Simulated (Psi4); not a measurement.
# ULC-BOP/def2-SVP (density fitting, core potential) run of CH3FSb (SMILES [CH3][Sb][F])

Aim: the energy change on altering one bond length of CH3FSb at ULC-BOP/def2-SVP (density fitting, core potential), from 2 runs. 

Program for the calculation: Psi4 1.11.

2 further runs of the same task are left out: 1 that didn't finish, 1 set aside as unsound or not needed.

## Step 1: The system as given

CH3FSb: 6 atoms, total charge 0, spin state doublet. As SMILES, `[CH3][Sb][F]`. The coordinates come from a PBE0-D4/def2-TZVP relaxation.

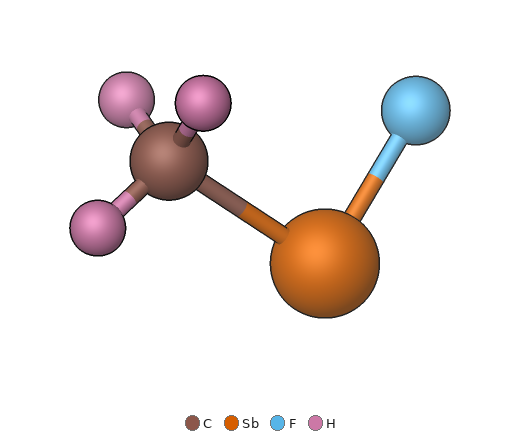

The structure, seen from a chosen angle (carbon brown, antimony orange, fluorine blue, hydrogen pink).

## Step 2: The polarisability at ULC-BOP/def2-SVP (density fitting, core potential)

File job.inp:

```
memory 1600 mb

molecule geom {
  0 2
  C     -0.347900     0.311200    -0.427100
  Sb    -0.153500    -1.273300     1.003300
  F      1.685400    -0.844100     1.388600
  H     -1.357900     0.308400    -0.842100
  H      0.375100     0.165900    -1.230600
  H     -0.159100     1.267800     0.061800
}

set basis def2-SVP
set reference uks

e_tot, wfn = properties("lc-bop", properties=['dipole_polarizabilities'], return_wfn=True)
```

On the command line:

```console
$ psi4 job.inp job.out -n 1
```

job.out:

```text
[...]
    !!!  WARNING: ECP capability is in beta. Please check occupations closely.  !!!
[...]
  Running in c1 symmetry.
[...]
  Nuclear repulsion =  127.929920742117162
[...]
  Multiplicity = 2
[...]
  Nalpha       = 21
  Nbeta        = 20
[...]
    Number of basis functions: 69
[...]
   @DF-UKS iter   1:  -379.17412382791167   -2.37556e+00   9.15254e-03 DIIS/ADIIS
[...]
   @DF-UKS iter  10:  -379.36656561419431   -2.31356e-08   3.56926e-07 DIIS
[...]
   @S^2 Observed:                7.545364311E-01
[...]
    Orbital Energies [Eh]
    ---------------------
    Alpha Occupied:
       1A    -24.451237     2A    -10.152025     3A     -5.778510
       4A     -4.047605     5A     -4.042433     6A     -4.038074
       7A     -1.458183     8A     -1.449046     9A     -1.446843
      10A     -1.442181    11A     -1.441555    12A     -1.223136
      13A     -0.867390    14A     -0.691516    15A     -0.552933
      16A     -0.552708    17A     -0.518567    18A     -0.515249
      19A     -0.498974    20A     -0.387865    21A     -0.304193
    Alpha Virtual:
      22A      0.053867    23A      0.116727    24A      0.182919
      25A      0.221158    26A      0.224484    27A      0.305164
[...]
  @DF-UKS Final Energy:  -379.36656561419431
   => Energetics <=
    Nuclear Repulsion Energy =            127.9299207421171616
    One-Electron Energy =                -867.3735171975367848
    Two-Electron Energy =                 386.4053573000736037
    DFT Exchange-Correlation Energy =     -26.3283264588482666
    Empirical Dispersion Energy =           0.0000000000000000
    VV10 Nonlocal Energy =                  0.0000000000000000
    Total Energy =                       -379.3665656141943145
[...]
 Multipole Moments:
 ------------------------------------------------------------------------------------
     Multipole            Electronic (a.u.)      Nuclear  (a.u.)        Total (a.u.)
 ------------------------------------------------------------------------------------
 L = 1.  Multiply by 2.5417464519 to convert [e a0] to [Debye]
 Dipole X            :        -12.8038271           11.8217237           -0.9821035
 Dipole Y            :        -19.4049430           19.3857293           -0.0192137
 Dipole Z            :         11.3146022          -11.6993854           -0.3847832
 Magnitude           :                                                    1.0549666
[...]
```

Wall time 35 s (1 thread of Intel Xeon Platinum 8259CL at 2.50GHz (Skylake/Cascade Lake), shared host); peak memory 0.48 GiB.

## Step 3: The distorted shape at the same level

File ch3fsb.py:

```python
import psi4

psi4.set_memory(1600000000)
psi4.set_num_threads(1)
psi4.core.set_output_file('ch3fsb.out', False)

molecule = psi4.geometry("""
0 2
C     -1.61388280     0.78029815     0.25583679
Sb    -1.24652004    -2.21397289     2.95890104
F      2.22849733    -1.40290244     3.68701252
H     -3.52250619     0.77500692    -0.52839955
H      0.70883627     0.31350556    -2.32549697
H     -1.25710251     2.58801016     1.17972389
units bohr
""")

psi4.set_options({
    'basis': 'def2-SVP',
    'reference': 'uks',
})

e = psi4.properties('LC-BOP', properties=['dipole_polarizabilities'], molecule=molecule)
print(f'total energy {e:.8f} hartree = {e * 27.211386:.5f} eV')
```

On the command line:

```console
$ python ch3fsb.py
```

ch3fsb.out:

```text
[...]
    !!!  WARNING: ECP capability is in beta. Please check occupations closely.  !!!
[...]
  Running in c1 symmetry.
[...]
  Nuclear repulsion =  125.663508530307695
[...]
  Multiplicity = 2
[...]
  Nalpha       = 21
  Nbeta        = 20
[...]
    Number of basis functions: 69
[...]
   @DF-UKS iter   1:  -379.01448445333426   -2.52376e+00   9.48956e-03 ADIIS/DIIS
[...]
   @DF-UKS iter  14:  -379.24927221576411   -1.17863e-07   4.50970e-07 DIIS
[...]
   @S^2 Observed:                8.440790703E-01
[...]
    Orbital Energies [Eh]
    ---------------------
    Alpha Occupied:
       1A    -24.453804     2A    -10.195257     3A     -5.784931
       4A     -4.053865     5A     -4.048830     6A     -4.044662
       7A     -1.464164     8A     -1.455257     9A     -1.453317
      10A     -1.448527    11A     -1.447942    12A     -1.225471
      13A     -0.844589    14A     -0.689400    15A     -0.559273
      16A     -0.523435    17A     -0.520198    18A     -0.503540
      19A     -0.449747    20A     -0.389566    21A     -0.306471
    Alpha Virtual:
      22A      0.026362    23A      0.067396    24A      0.124742
      25A      0.189428    26A      0.222843    27A      0.297106
[...]
  @DF-UKS Final Energy:  -379.24927221576411
   => Energetics <=
    Nuclear Repulsion Energy =            125.6635085303076949
    One-Electron Energy =                -862.6520876481442883
    Two-Electron Energy =                 383.9486868307183158
    DFT Exchange-Correlation Energy =     -26.2093799286458413
    Empirical Dispersion Energy =           0.0000000000000000
    VV10 Nonlocal Energy =                  0.0000000000000000
    Total Energy =                       -379.2492722157641083
[...]
 Multipole Moments:
 ------------------------------------------------------------------------------------
     Multipole            Electronic (a.u.)      Nuclear  (a.u.)        Total (a.u.)
 ------------------------------------------------------------------------------------
 L = 1.  Multiply by 2.5417464519 to convert [e a0] to [Debye]
 Dipole X            :        -13.6334912           12.5230730           -1.1104181
 Dipole Y            :        -19.3416127           19.2447804           -0.0968324
 Dipole Z            :         12.3547799          -12.4788237           -0.1240438
 Magnitude           :                                                    1.1215132
[...]
```

The script printed:

```text
total energy -379.24927222 hartree = -10319.89834 eV
```

Wall time 44 s (1 thread of Intel Xeon Platinum 8259CL at 2.50GHz (Skylake/Cascade Lake), shared host); peak memory 0.47 GiB.

## Step 4: Summary of results

At ULC-BOP/def2-SVP (density fitting, core potential):

| quantity | value |
| --- | --- |
| first shape: total energy | -379.36657 Eh |
| first shape: dipole moment | 2.68 D |
| first shape: HOMO energy (highest over α and β) | -8.28 eV |
| first shape: LUMO energy (lowest over α and β) | -0.37 eV |
| first shape: ⟨S²⟩ | 0.755 |
| first shape: mean static polarisability | 41.3 bohr³ |
| distorted shape: total energy | -379.24927 Eh |
| distorted shape: dipole moment | 2.85 D |
| distorted shape: HOMO energy (highest over α and β) | -8.34 eV |
| distorted shape: LUMO energy (lowest over α and β) | -0.56 eV |
| distorted shape: ⟨S²⟩ | 0.844 |
| distorted shape: mean static polarisability | 50.1 bohr³ |
| energy change with the C1–H5 bond stretched from 1.091 to 1.854 Å | 3.192 eV |

With the C1–H5 bond stretched from 1.091 to 1.854 Å the energy rises by 3.19 eV (308 kJ/mol). The first shape isn't relaxed at this level, so the change isn't measured from a minimum.
